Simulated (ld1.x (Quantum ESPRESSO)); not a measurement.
# Pseudopotential generation for I: RRKJ, PBE

Task: generate the file, and judge it by its errors in other configurations, its logarithmic derivatives, its ghosts and its cutoff.

Method: ld1.x (Quantum ESPRESSO) 7.5, PBE, scalar-relativistic.

## Step 1: The atom and the settings

The settings as typed:

* element: iodine (I, Z = 53)
* type: norm-conserving RRKJ (Kleinman–Bylander form)
* frozen core: [Kr] 4d10
* valence charge: 7
* reference configuration: 5s2 5p5
* partial waves: 5s (bound): rc 1.55 bohr; 5d channel at 0.45 Ry: rc 1.90 bohr; 5p (bound): rc 2.15 bohr
* local potential: the p channel
* core correction: a·sin(br)/r model core inside 0.95 bohr

## Step 2: Generating the potential

Contents of I.in:

```
 &input
   title='I', zed=53., rel=1, dft='PBE', iswitch=3,
   config='[Kr] 4d10 5s2 5p5 5d-2',
   nld=3, rlderiv=2.35, eminld=-3.0, emaxld=5.0, deld=0.02
 /
 &inputp
   pseudotype=2, tm=.false., lloc=1,
   nlcc=.true., rcore=0.95,
   file_pseudopw='I.UPF', file_wfcaegen='ae.wfc', file_wfcncgen='nc.wfc', file_beta='beta', file_chi='chi'
 /
3
5S  1  0   2.00   0.00  1.55  1.55  0.0
5D  3  2  -2.00   0.45  1.90  1.90  0.0
5P  2  1   5.00   0.00  2.15  2.15  0.0
 &test
   configts(1)='5s2 5p5'
 /
```

Started as:

```
$ ld1.x < I.in > I.out
```

The output, I.out (without the banner and most projector matrices):

```text
     Program LD1 v.7.5
     --------------------------- All-electron run ----------------------------

     I
     scalar relativistic calculation

     atomic number is 53.00
     dft =PBE   lsd =0 sic =0 latt =0  beta=0.20 tr2=1.0E-14
     Exchange-correlation= PBE
                           (   1   4   3   4   0   0   0)
     mesh =1247 r(mesh) =  99.95380 a.u. xmin = -7.00 dx = 0.01250
     1 Ry =  13.60569312 eV, c = 137.03599908

     n l     nl                  e(Ry)          e(Ha)          e(eV)
     1 0     1S 1( 2.00)     -2424.3583     -1212.1792    -32985.0753
     2 0     2S 1( 2.00)      -374.5694      -187.2847     -5096.2757
     2 1     2P 1( 6.00)      -336.1798      -168.0899     -4573.9590
     3 0     3S 1( 2.00)       -75.5998       -37.7999     -1028.5883
     3 1     3P 1( 6.00)       -63.1611       -31.5805      -859.3504
     4 0     4S 1( 2.00)       -13.2735        -6.6367      -180.5947
     4 1     4P 1( 6.00)        -9.3762        -4.6881      -127.5694
     3 2     3D 1(10.00)       -44.5378       -22.2689      -605.9680
     4 2     4D 1(10.00)        -3.6954        -1.8477       -50.2791
     5 0     5S 1( 2.00)        -1.2794        -0.6397       -17.4072
     5 1     5P 1( 5.00)        -0.5208        -0.2604        -7.0858

     final scf error:  6.9E-15 reached in  24 iterations

     Etot =  -14232.800439 Ry,   -7116.400219 Ha, -193647.115053 eV

     Ekin =   14939.887313 Ry,    7469.943657 Ha,  203267.522078 eV
     Encl =  -34438.631382 Ry,  -17219.315691 Ha, -468561.450163 eV
     Eh   =    5627.968328 Ry,    2813.984164 Ha,   76572.409982 eV
     Exc  =    -362.024698 Ry,    -181.012349 Ha,   -4925.596949 eV

     normalization and overlap integrals

     s(1S/1S) =  1.000000  <r> =   0.0272  <r2> =    0.0010  r(max) =   0.0175
     s(2S/2S) =  1.000000  <r> =   0.1172  <r2> =    0.0162  r(max) =   0.0995
     s(2P/2P) =  1.000000  <r> =   0.1025  <r2> =    0.0128  r(max) =   0.0794
     s(3S/3S) =  1.000000  <r> =   0.3141  <r2> =    0.1127  r(max) =   0.2843
     s(3P/3P) =  1.000000  <r> =   0.3121  <r2> =    0.1130  r(max) =   0.2807
     s(4S/4S) =  1.000000  <r> =   0.7400  <r2> =    0.6185  r(max) =   0.6820
     s(4P/4P) =  1.000000  <r> =   0.7920  <r2> =    0.7147  r(max) =   0.7169
     s(3D/3D) =  1.000000  <r> =   0.2886  <r2> =    0.0986  r(max) =   0.2327
     s(4D/4D) =  1.000000  <r> =   0.9213  <r2> =    0.9944  r(max) =   0.7825
     s(5S/5S) =  1.000000  <r> =   1.9657  <r2> =    4.3827  r(max) =   1.6984
     s(5P/5P) =  1.000000  <r> =   2.4752  <r2> =    7.0926  r(max) =   2.0233

     ------------------------ End of All-electron run ------------------------

     --------------------- Generating NC pseudopotential ---------------------

      Generating local pot.: lloc=1, matching radius rcloc =   2.1500

      Computing core charge for nlcc:

       r > 0.96 : true rho core
       r < 0.96 : rho core = a sin(br)/r    a=  33.65  b=   2.61

      Integrated core pseudo-charge :  18.77

      Wfc   5S  rcut= 1.537  Estimated cut-off energy=       51.24 Ry
      This function has    0 nodes for 0 < r <    1.537

      Wfc   5D  rcut= 1.877  Estimated cut-off energy=       62.85 Ry
      This function has    0 nodes for 0 < r <    1.877

     ------------------- End of pseudopotential generation -------------------

     [... the all-electron block is printed once more ...]


     Computing logarithmic derivative in   2.33609
     Computing logarithmic derivative in   2.33609
     Computing the partial wave expansion
     R is outside the sphere for l=    0 j= 0.00
       no projector for channel:   1
     R is outside the sphere for l=    2 j= 0.00

     ---------------------- Testing the pseudopotential ----------------------

     I
     scalar relativistic calculation

     atomic number is 53.00   valence charge is  7.00
     dft =PBE   lsd =0 sic =0 latt =0  beta=0.20 tr2=1.0E-14
     mesh =1247 r(mesh) =  99.95380 xmin = -7.00 dx = 0.01250

     n l     nl             e AE (Ry)        e PS (Ry)    De AE-PS (Ry)
     1 0     5S   1( 2.00)       -1.27940       -1.27941        0.00000
     2 1     5P   1( 5.00)       -0.52079       -0.52080        0.00000

     eps = 6.4E-15  iter = 25

     Etot =  -14232.800439 Ry,   -7116.400219 Ha, -193647.115053 eV
     Etotps =   -63.573961 Ry,     -31.786980 Ha,    -864.967799 eV

     Ekin =       6.264763 Ry,       3.132381 Ha,      85.236438 eV
     Encl =     -42.490735 Ry,     -21.245368 Ha,    -578.115904 eV
     Ehrt =      18.970635 Ry,       9.485318 Ha,     258.108640 eV
     Ecxc =     -45.972812 Ry,     -22.986406 Ha,    -625.491971 eV
     (Ecc =     -40.434735 Ry,     -20.217367 Ha,    -550.142594 eV)
     Epseu=      -0.345811 Ry,      -0.172906 Ha,      -4.705002 eV

     ---------------------- End of pseudopotential test ----------------------
```

It took 1.4 s on 1 thread of Neoverse-V1, shared host. (Generation and the later configuration tests together.)

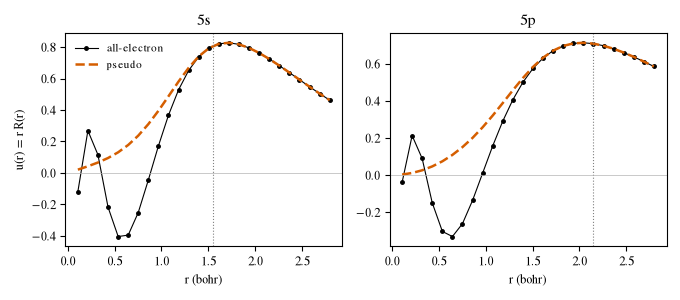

All-electron and pseudo partial waves (5s, 5p), with the matching radii dotted. The curves join 26 sampled radii, too few to resolve the innermost nodes.

## Step 3: Transferability test

Contents of I.test.in:

```
 &input
   title='I', zed=53., rel=1, dft='PBE', iswitch=2,
   config='[Kr] 4d10 5s2 5p5 5d-2'
 /
 &test
   file_pseudo='I.UPF', nconf=8,
   configts(1)='5s2 5p5',
   configts(2)='5s2 5p4',
   configts(3)='5s2 5p3',
   configts(4)='5s2 5p2',
   configts(5)='5s1 5p6',
   configts(6)='5s2 5p4.5',
   configts(7)='5s2 5p1',
   configts(8)='5s2 5p5.3'
 /
```

Started as:

```
$ ld1.x < I.test.in > I.test.out
```

I.test.out, the pseudopotential blocks:

```text
     ---------------------- Testing the pseudopotential ----------------------

     I
     scalar relativistic calculation

     atomic number is 53.00   valence charge is  7.00
     dft =PBE   lsd =0 sic =0 latt =0  beta=0.20 tr2=1.0E-14
     mesh =1247 r(mesh) =  99.95380 xmin = -7.00 dx = 0.01250

     n l     nl             e AE (Ry)        e PS (Ry)    De AE-PS (Ry)
     1 0     5S   1( 2.00)       -1.27940       -1.27941        0.00000
     2 1     5P   1( 5.00)       -0.52079       -0.52080        0.00000

     eps = 8.3E-15  iter = 18

     Etot =  -14232.800439 Ry,   -7116.400219 Ha, -193647.115053 eV
     Etotps =   -63.573959 Ry,     -31.786979 Ha,    -864.967775 eV

     Ekin =       6.264764 Ry,       3.132382 Ha,      85.236461 eV
     Encl =     -42.490735 Ry,     -21.245368 Ha,    -578.115903 eV
     Ehrt =      18.970635 Ry,       9.485318 Ha,     258.108640 eV
     Ecxc =     -45.972812 Ry,     -22.986406 Ha,    -625.491971 eV
     (Ecc =     -40.434735 Ry,     -20.217367 Ha,    -550.142594 eV)
     Epseu=      -0.345811 Ry,      -0.172906 Ha,      -4.705002 eV

     ---------------------- End of pseudopotential test ----------------------

     ---------------------- Testing the pseudopotential ----------------------

     I
     [...]
     n l     nl             e AE (Ry)        e PS (Ry)    De AE-PS (Ry)
     1 0     5S   1( 2.00)       -1.92933       -1.92930       -0.00003
     2 1     5P   1( 4.00)       -1.12812       -1.12808       -0.00004

     eps = 5.2E-16  iter =  9

     Etot =  -14231.982320 Ry,   -7115.991160 Ha, -193635.983973 eV
     Etotps =   -62.755650 Ry,     -31.377825 Ha,    -853.834115 eV
     dEtot_ae =       0.818119 Ry
     dEtot_ps =       0.818309 Ry,   Delta E=      -0.000190 Ry

     [...]
     ---------------------- End of pseudopotential test ----------------------

     ---------------------- Testing the pseudopotential ----------------------

     I
     [...]
     n l     nl             e AE (Ry)        e PS (Ry)    De AE-PS (Ry)
     1 0     5S   1( 2.00)       -2.64620       -2.64695        0.00075
     2 1     5P   1( 3.00)       -1.79929       -1.79974        0.00045

     eps = 2.3E-15  iter = 12

     Etot =  -14230.523651 Ry,   -7115.261826 Ha, -193616.137782 eV
     Etotps =   -61.296451 Ry,     -30.648226 Ha,    -833.980707 eV
     dEtot_ae =       2.276787 Ry
     dEtot_ps =       2.277508 Ry,   Delta E=      -0.000720 Ry

     [...]
     ---------------------- End of pseudopotential test ----------------------

     ---------------------- Testing the pseudopotential ----------------------

     I
     [...]
     n l     nl             e AE (Ry)        e PS (Ry)    De AE-PS (Ry)
     1 0     5S   1( 2.00)       -3.41498       -3.41820        0.00322
     2 1     5P   1( 2.00)       -2.52054       -2.52276        0.00222

     eps = 5.1E-15  iter =  9

     Etot =  -14228.368071 Ry,   -7114.184035 Ha, -193586.809613 eV
     Etotps =   -59.139083 Ry,     -29.569542 Ha,    -804.628220 eV
     dEtot_ae =       4.432368 Ry
     dEtot_ps =       4.434876 Ry,   Delta E=      -0.002507 Ry

     [...]
     ---------------------- End of pseudopotential test ----------------------

     ---------------------- Testing the pseudopotential ----------------------

     I
     [...]
     n l     nl             e AE (Ry)        e PS (Ry)    De AE-PS (Ry)
     1 0     5S   1( 1.00)       -1.33222       -1.33347        0.00125
     2 1     5P   1( 6.00)       -0.55997       -0.55993       -0.00004

     eps = 5.9E-15  iter = 12

     Etot =  -14232.034993 Ry,   -7116.017496 Ha, -193636.700626 eV
     Etotps =   -62.807827 Ry,     -31.403914 Ha,    -854.544023 eV
     dEtot_ae =       0.765446 Ry
     dEtot_ps =       0.766132 Ry,   Delta E=      -0.000685 Ry

     [...]
     ---------------------- End of pseudopotential test ----------------------

     ---------------------- Testing the pseudopotential ----------------------

     I
     [...]
     n l     nl             e AE (Ry)        e PS (Ry)    De AE-PS (Ry)
     1 0     5S   1( 2.00)       -1.59469       -1.59462       -0.00007
     2 1     5P   1( 4.50)       -0.81530       -0.81525       -0.00005

     eps = 1.7E-15  iter = 16

     Etot =  -14232.467336 Ry,   -7116.233668 Ha, -193642.582957 eV
     Etotps =   -63.240776 Ry,     -31.620388 Ha,    -860.434591 eV
     dEtot_ae =       0.333103 Ry
     dEtot_ps =       0.333183 Ry,   Delta E=      -0.000080 Ry

     [...]
     ---------------------- End of pseudopotential test ----------------------

     ---------------------- Testing the pseudopotential ----------------------

     I
     [...]
     n l     nl             e AE (Ry)        e PS (Ry)    De AE-PS (Ry)
     1 0     5S   1( 2.00)       -4.22587       -4.23452        0.00865  !
     2 1     5P   1( 1.00)       -3.28265       -3.28906        0.00641  !

     eps = 9.1E-15  iter =  9

     Etot =  -14225.470376 Ry,   -7112.735188 Ha, -193547.384469 eV
     Etotps =   -56.236527 Ry,     -28.118264 Ha,    -765.136932 eV
     dEtot_ae =       7.330063 Ry
     dEtot_ps =       7.337432 Ry,   Delta E=      -0.007369 Ry

     [...]
     ---------------------- End of pseudopotential test ----------------------

     ---------------------- Testing the pseudopotential ----------------------

     I
     [...]
     n l     nl             e AE (Ry)        e PS (Ry)    De AE-PS (Ry)
     1 0     5S   1( 2.00)       -1.10122       -1.10129        0.00007
     2 1     5P   1( 5.30)       -0.35438       -0.35442        0.00004

     eps = 3.3E-15  iter = 15

     Etot =  -14232.931472 Ry,   -7116.465736 Ha, -193648.897846 eV
     Etotps =   -63.705031 Ry,     -31.852516 Ha,    -866.751107 eV
     dEtot_ae =      -0.131033 Ry
     dEtot_ps =      -0.131072 Ry,   Delta E=       0.000040 Ry

     [...]
     ---------------------- End of pseudopotential test ----------------------
```

The tests as a table, with energies relative to 5s2 5p5.

```csv
valence configuration,charge,ΔE all-electron (eV),error AE − PS (meV)
5s2 5p4,+1,11.131,-2.6
5s2 5p3,+2,30.977,-9.8
5s2 5p2,+3,60.305,-34
5s1 5p6,0,10.414,-9.3
5s2 5p4.5,+0.5,4.532,-1.1
5s2 5p1,+4,99.731,-100
5s2 5p5.3,-0.3,-1.783,+0.5
```

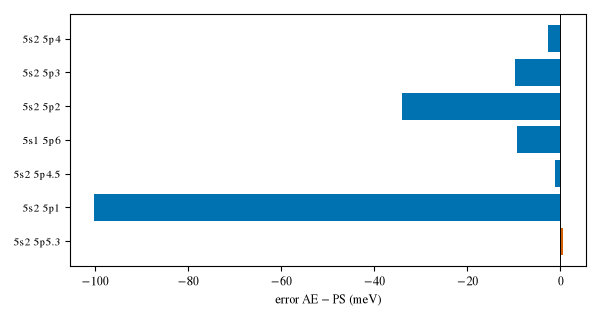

Error of the potential in each test configuration.

## Step 4: Does it scatter like the atom?

Taken from the files of the generation run. The phase is arctan(r·u′/u) with u = r·R, unwrapped, with energies in Ry. A pole is an energy at which the radial function vanishes at the test radius. The pseudo phase is shifted by a multiple of π to meet the all-electron one at the reference energy. Levels narrower than the energy grid can be missing from the poles. The last column is the largest difference on the grid between −1 and +1 Ry.

```tsv
channel	radius (bohr)	reference (Ry)	poles AE	poles PS	window around the reference with phases within 0.05 rad (Ry)	largest difference near zero (rad)
s	2.34	-1.28	0.23	0.16, 4.92	below 1.6	0.020
p	2.34	-0.52	1.78	1.70	below 3.9	0.005
d	2.34	0.45	4.46	4.03	the whole range	0.007
```

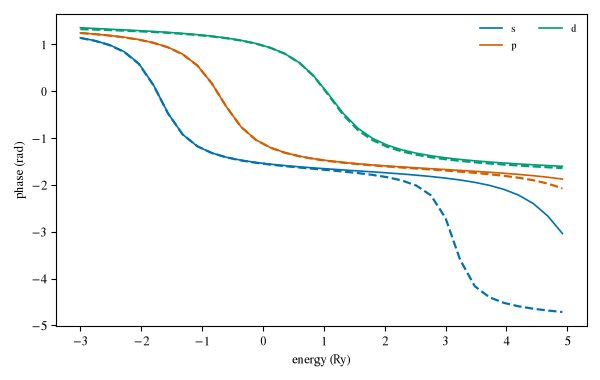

All-electron (solid) and pseudo (dashed) phases against energy.

## Step 5: Plane-wave convergence, by spherical Bessel functions

A separate test, outside the generator: the pseudo-atom's Hamiltonian at the reference potential is diagonalised in spherical Bessel functions j_l(qr) that vanish at 20 bohr, with q² up to the cutoff.

All-electron valence levels (Ry): 5s -1.2794, 5p -0.5208. The lowest levels of each channel (Ry) by cutoff; the last column sums, over occupied levels, occupation times the distance from the level at 400 Ry. A positive value at high cutoff is not a bound level.

```tsv
cutoff (Ry)	s #1	d #1	p #1	f #1	Σ f·Δε (mRy)
8	-1.2088	0.0462	-0.4968	0.1154	261.3
12	-1.2616	0.0423	-0.5107	0.1154	86.6
15	-1.2665	0.0278	-0.5179	0.1154	40.3
21	-1.2685	-2.6395	-0.5201	0.1154	25.7
25	-1.2714	-7.7851	-0.5201	0.1154	19.7
30	-1.2759	-15.9702	-0.5204	0.1154	9.4
35	-1.2785	-21.6866	-0.5206	0.1154	2.8
40	-1.2792	-24.2663	-0.5208	0.1154	0.9
50	-1.2792	-24.9633	-0.5208	0.1154	0.6
400	-1.2795	-25.0281	-0.5208	0.1154	0.0
```

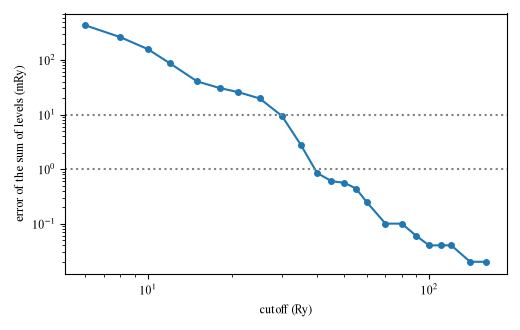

Occupation-weighted error of the valence levels against the cutoff; the dotted lines mark 10 and 1 mRy.

The sum stays within 10 mRy from 30 Ry and within 1 mRy from 40 Ry. The sum leaves out empty levels, which can need more. Ghost test: ghost state, bound below the all-electron valence or empty levels of the same l: d at -340.5 eV.

## Step 6: Results

| quantity | value |
| --- | --- |
| cutoffs for 10 and 1 mRy, occupied levels | 30 Ry and 40 Ry |
| bound ghosts | d at -340.52 eV |
| largest test error (AE − PS) | -100 meV, for 5s2 5p1 |
| largest phase difference near zero energy, channels read | 0.020 rad |

What this shows: A bound ghost (d) makes it unfit for use: electrons can fall into a state that the atom doesn't have. The worst unpolarised test, 5s2 5p1, is off by 100 meV on 99.7 eV; by total energies transferability rates as fair for so large an energy. That test lies far up in energy; among those under 40 eV, nearer to bonding, the largest error is 9.8 meV. The potential is soft on the atom at that tolerance: the looser tolerance needs 30 Ry. The slowest occupied level is 5s: taken alone it needs 40 Ry to come within 1 mRy, against 21 Ry for 5p. Near zero energy the phases of the channels with partial waves agree within 0.020 rad. All of this concerns the isolated atom, not yet a solid.
